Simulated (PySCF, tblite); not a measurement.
System: C₄H₁₀B₂OSi, SMILES BOB(C#C[SiH3])CC.

Vertical TDDFT excitations, PBE0/def2-SVPD in PySCF 2.14.0, at a GFN2-xTB geometry (a minimum by its frequencies), gas phase.

> Where does it absorb, and how strongly?

The lowest singlet lies at 4.85 eV (256 nm, f = 0.001); the brightest of the first 8 is S2 at 5.59 eV (222 nm), f = 0.147, mainly HOMO−1 → LUMO (74 %). No singlet lies below 3.1 eV (beyond 400 nm), so at this level no vertical transition falls in the visible.


```tsv
state	E (eV)	λ (nm)	f	main character
S1	4.85	256	0.001	HOMO → LUMO (96 %)
S2	5.59	222	0.147	HOMO−1 → LUMO (74 %)
S3	5.85	212	0.003	HOMO−2 → LUMO (91 %)
S4	6.01	206	0.000	HOMO−1 → LUMO+1 (66 %)
S5	6.37	195	0.001	HOMO−1 → LUMO+2 (77 %)
S6	6.45	192	0.115	HOMO−3 → LUMO (65 %)
S7	6.62	187	0.056	HOMO → LUMO+1 (76 %)
S8	7.05	176	0.009	HOMO−3 → LUMO+1 (56 %)
```

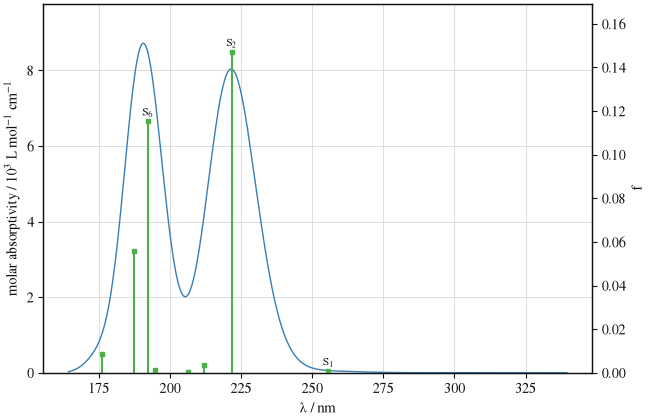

The lowest 8 singlet states are shown; each is broadened by a Gaussian of 1/e half-width 0.30 eV. Sticks give oscillator strengths (right axis).

Note: the tight-binding geometry is rougher than a DFT one and adds to the error; one conformer of a flexible molecule; core orbitals are frozen in the response.

Wall time with 18 atoms in the input: TDDFT PBE0/def2-SVPD in PySCF, 73 s, on one thread of Arm Neoverse V1. Time covers all that its run computed. The hosts were shared, so times are rough.
